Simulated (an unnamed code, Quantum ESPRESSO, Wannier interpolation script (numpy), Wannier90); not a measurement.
# free-standing square Cr monolayer, spacing 2.714 A: intrinsic Hall effects, part 3 of 3

How large a transverse current does the Berry curvature of free-standing square Cr monolayer, spacing 2.714 A drive, and how does it follow the filling?

Quantum ESPRESSO and Wannier90; PBE, plane waves, spinors with spin–orbit coupling; Wannier interpolation.

So far. Step 2 (The state with spin–orbit coupling): The run ends ferromagnetic, in the typed pattern.

## (9) Berry-phase sums

Level of this step: Wannier interpolation of PBE plane-wave DFT on spinors with spin-orbit coupling, PseudoDojo norm-conserving fully relativistic potentials; rigid bands, intrinsic parts; majority spin along the axis (Wannier interpolation script (numpy)).

Now the model is summed over the zone. Several meshes show the convergence; the finer ones use the symmetry of the state to skip equivalent points.

A script takes Wannier90's subspace and gauge as they are, with no iterations of its own, and reads the exact spin matrices. Pairs of states closer than 0.02 eV are damped in the spin and orbital sums (the key broadening serves the optics alone). Meshes are rounded to multiples of the Wannier mesh, and the results are averaged over the point group, which imposes its zeros and equalities. The key l_leaves_out drops the listed p shells from the orbital operator. The cell holds 14.0 Å along the normal, vacuum included. Logs give S/cm of that cell; tables and results give the sheet's conductance, and components with a current or field along the normal have no meaning. The axis is that of the majority spin, which the programs print as a positive magnetization.

berry.in reads:

```
seed = w
model = wannier90
reduce_mesh = true
fermi_energy = -1.22546
temperature = 100
threads = 2
electrons = 6
moments = 0.000 -0.000 3.706
meshes = 60 60 1  130 130 1  195 195 1
outer_window = -6.24 25.91
frozen_window = -6.24 1.77
l_leaves_out = 2  # p shells of the metals
broadening = 0.2
plane = -0.5 -0.5 -0.0  1 0 0  0 1 0
plane_points = 61
node_window = 0.2
node_mesh = 14
```

Command:

```
$ python berry.py berry.in
```

The log of the run:

```text
Wannier interpolation of Berry-phase quantities

 bands 81, functions 18, k-points 25 (5 5 1), neighbours 6
 states in the outer window: 65 to 80; frozen: 9 to 12
 subspace: Omega_I = 17.6520 A^2 [...]; least singular value of the projections 1.98e-01; [...]; share on the trial orbitals 0.9714
 total spread 28.7500 A^2
   n      centre (A)                     spread (A^2)
   1    0.0000    0.0000    7.0000     2.1805
   2    0.0000    0.0000    7.0000     2.2784
   3    0.0000    0.0000    7.0000     3.2246
   4    0.0000    0.0000    7.0000     2.8250
   5    0.0000    0.0000    7.0000     2.4664
   6    0.0000    0.0000    7.0000     2.6273
[...]
sums are averaged over 16 operations of the point group (8 with time reversal)
 Fermi level of the model for 6 electrons at 100 K: -1.2465 eV (-21 meV from the typed one)
 model ready

 anomalous Hall conductivity at the Fermi level (S/cm)
   mesh            T = 0: yz          zx          xy    |  T: yz          zx          xy       points summed
   60   60    1          0.0         0.0       -35.9  |         0.0         0.0       -39.0      3600
  130  130    1          0.0         0.0       -32.5  |         0.0         0.0       -36.7      2625
  195  195    1          0.0         0.0       -38.6  |         0.0         0.0       -37.0      5250
 mesh 60 60 1: spin Hall z:xy x:yz y:zx       8.0       0.6       0.3; orbital     223.5    -104.2      20.1; Nernst   0.000   0.000  -0.121
 mesh 130 130 1: spin Hall z:xy x:yz y:zx       8.6       0.6       0.4; orbital     222.8    -104.2      20.3; Nernst   0.000   0.000  -0.135
 mesh 195 195 1: spin Hall z:xy x:yz y:zx       8.2       0.6       0.4; orbital     223.8    -104.3      20.4; Nernst   0.000   0.000  -0.101
 largest part removed by the averaging on the shifted mesh 60 60 1 (noise of model and mesh): ahc 0, shc 1, ohc 8

 at the Fermi level, T = 100 K: states below 6.000, density of states 1.320 /eV a cell
 anomalous Nernst conductivity yz zx xy (A/(m K)):     0.000     0.000    -0.101
 plasma energies xx yy zz (eV):    3.176    3.176    0.000
 spin moment of the model (muB):    0.000    0.000    4.398
 orbital moment about the atoms (muB):   0.0000   0.0000  -0.0218
 spin Hall conductivity ((hbar/e) S/cm); rows current, columns field
   x         0.0        0.0        0.0
             0.0        0.0        0.6
             0.0       -0.4        0.0
   y         0.0        0.0       -0.6
             0.0        0.0        0.0
             0.4        0.0        0.0
   z         0.0        8.2        0.0
            -8.2        0.0        0.0
             0.0        0.0        0.0
 orbital (atom-centred) Hall conductivity ((hbar/e) S/cm); rows current, columns field
   x         0.0        0.0        0.0
             0.0        0.0     -104.3
             0.0      -20.4        0.0
   y         0.0        0.0      104.3
             0.0        0.0        0.0
            20.4        0.0        0.0
   z         0.0      223.8        0.0
          -223.8        0.0        0.0
             0.0        0.0        0.0
[...]
curvature map on 61 x 61 points: largest |Omega| x y z (A^2)        0.0        0.0       41.3

 touching points of neighbouring bands within 0.2 eV: 14 found (the search isn't exhaustive)
    k (fractional)              lower band  E-EF (eV)  Chern number
   0.2923  -0.0417   0.0000        6      -0.115 line or unresolved
  -0.0417   0.2923   0.0000        6      -0.115 line or unresolved
  -0.3179   0.0726   0.0000        6      -0.174 line or unresolved
   0.0726  -0.3179   0.0000        6      -0.174 line or unresolved
  -0.2854   0.0155   0.0000        6      -0.086 line or unresolved
   0.0155  -0.2854   0.0000        6      -0.086 line or unresolved
  -0.0081  -0.4215   0.0000        6      -0.023 line or unresolved
  -0.4215  -0.0081   0.0000        6      -0.023 line or unresolved
  -0.3075  -0.0651   0.0000        6      -0.158 line or unresolved
  -0.0651  -0.3075   0.0000        6      -0.158 line or unresolved
   0.3610   0.0718   0.0000        6      -0.154 line or unresolved
   0.0718   0.3610   0.0000        6      -0.154 line or unresolved
  -0.0061   0.4147   0.0000        5      -0.131 line or unresolved
   0.4147  -0.0061   0.0000        5      -0.130 line or unresolved

 done
```

Hardware: 2 threads of Intel Xeon 6975P-C (Granite Rapids), shared host.

The model misses the run's bands near the Fermi energy by more than 50 meV r.m.s. or 400 meV, so its sums are not taken as properties.

Numbers from this step:

| Quantity | Value |
| --- | --- |
| least singular value of the projections | 0.1976 |
| miss along the path near the Fermi energy, r.m.s. | 0.0591 eV |
| miss along the path near the Fermi energy, largest | 0.4107 eV |

## (10) Spin Hall conductivity by postw90

postw90 gives one component by its own formula, as a check of size and sign.

w.win reads:

```
(the same file with)
berry = true
berry_task = shc
shc_method = qiao
berry_kmesh = 60 60 1
shc_alpha = 1
shc_beta = 2
shc_gamma = 3
kubo_adpt_smr = false
kubo_smr_fixed_en_width = 0.02
fermi_energy_min = -2.2255
fermi_energy_max = -0.2255
fermi_energy_step = 0.1
```

Command:

```
$ OMP_NUM_THREADS=1 mpirun -n 2 postw90.x w > shc.out
```

The log of the run:

```text
[excerpt: banners, tables of k-points and intermediate centres left out]
                                    SYSTEM
                                    ------
                              Lattice Vectors (Ang)
                    a_1     2.714000   0.000000   0.000000
                    a_2     0.000000   2.714000   0.000000
                    a_3     0.000000   0.000000  14.000000
                   Unit Cell Volume:     103.12114  (Ang^3)
                        Reciprocal-Space Vectors (Ang^-1)
                    b_1     2.315101   0.000000   0.000000
                    b_2     0.000000   2.315101   0.000000
                    b_3     0.000000   0.000000   0.448799
 *----------------------------------------------------------------------------*
 |   Site       Fractional Coordinate          Cartesian Coordinate (Ang)     |
 +----------------------------------------------------------------------------+
 | cr   1   0.00000   0.00000   0.50000   |    0.00000   0.00000   7.00000    |
 *----------------------------------------------------------------------------*
 *-------------------------------- POSTW90 -----------------------------------*
 |  Number of Wannier Functions               :                18             |
 |  Number of electrons per state             :                 1             |
 |  Scissor shift applied to conduction bands :             0.000             |
 |  Number of valence bands                   :       not defined             |
 |  Fermi energy     :      21 steps from   -2.225 to   -0.225 eV             |
 |  Output verbosity (1=low, 5=high)          :                 1             |
 |  Timing Level (1=low, 5=high)              :                 1             |
 |  Optimisation (0=memory, 3=speed)          :                 3             |
[... cut ...]
 | Completeness relation is fully satisfied [Eq. (B1), PRB 56, 12847 (1997)]  |
 +----------------------------------------------------------------------------+
 |                  b_k Vectors (Ang^-1) and Weights (Ang^2)                  |
 |                  ----------------------------------------                  |
 |            No.         b_k(x)      b_k(y)      b_k(z)        w_b           |
 |            ---        --------------------------------     --------        |
 +----------------------------------------------------------------------------+
 |                           b_k Directions (Ang^-1)                          |
 |                           -----------------------                          |
 |            No.           x           y           z                         |
 |            ---        --------------------------------                     |
 +----------------------------------------------------------------------------+
 Reading restart information from file w.chk :
 written on   at 19:31:26 ... done
 Reading overlaps from w.mmn in get_AA_R
 Computed and read Wannier centres different. This can happen for guiding_centres=T
 Reading spin matrices from w.spn in get_SS_R : Created
 Reading spin matrices from w.spn in get_SHC_R : Created
 Reading overlaps from w.mmn in get_SHC_R
 Properties calculated in module  b e r r y
   * Spin Hall Conductivity
     Qiao's SHC (Phys.Rev.B 98.214402)
     Fermi energy scan
 Calculation started
 Interpolation grid: 60 60 1
 Using fixed smearing
       fixed smearing width    0.020 eV
 Output data files related to Spin Hall conductivity:
   * w-shc-fermiscan.dat
 All done: postw90 exiting
```

T = 0 K, mesh [60, 60, 1]. Spin Hall conductivity, z:xy against shift of the Fermi energy, zero at the Fermi energy typed for the model:

| shift of the Fermi energy (eV) | spin Hall conductivity, z:xy ((hbar/e) e²/h) |
| --- | --- |
| -1.000 | -0.024 |
| -0.900 | -0.055 |
| -0.800 | -0.121 |
| -0.700 | -0.044 |
| -0.600 | 0.045 |
| -0.500 | 0.098 |
| -0.400 | 0.223 |
| -0.300 | 0.203 |
| -0.200 | 0.383 |
| -0.100 | 0.003 |
| 0.000 | 0.036 |
| 0.100 | 0.043 |
| 0.200 | 0.033 |
| 0.300 | 0.026 |
| 0.400 | 0.017 |
| 0.500 | 0.01 |
| 0.600 | 0.003 |
| 0.700 | -0.011 |
| 0.800 | -0.02 |
| 0.900 | -0.159 |
| 1.000 | -0.107 |

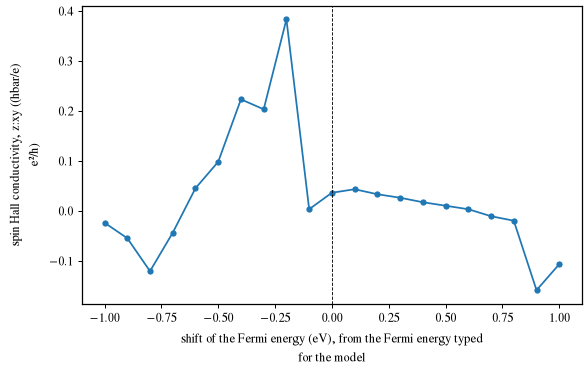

Spin Hall conductivity, z:xy against shift of the Fermi energy.

The scan is centred on the Fermi energy typed for the model. At zero temperature and on this coarse mesh it is a rough check.

## (11) Results

* Hall conductivities: none obtained

In words: No Hall value is taken from this chain: the model missed its limits, as told above.

[Logs and program files are shortened in this print: banners, set-up blocks, solver, clock and traceback lines can be left out without a mark of their own.]

[Logs are printed without paths, hosts, clocks, repeated set-up lines and the standing remarks that a program may print on its own settings, such as how far it seeks lower states.]

[Hosts, paths, dates, database ids (printed as entryN), source tags and the programs' standing remarks are cut or masked in the printed files.]

[Where a cell is said to come from a database of computed structures, the database is the Materials Project.]

[Lattice constants of own cells that a recipe calls measured were typed without a cited source.]

[This study's Quantum ESPRESSO runs used version 7.5.]
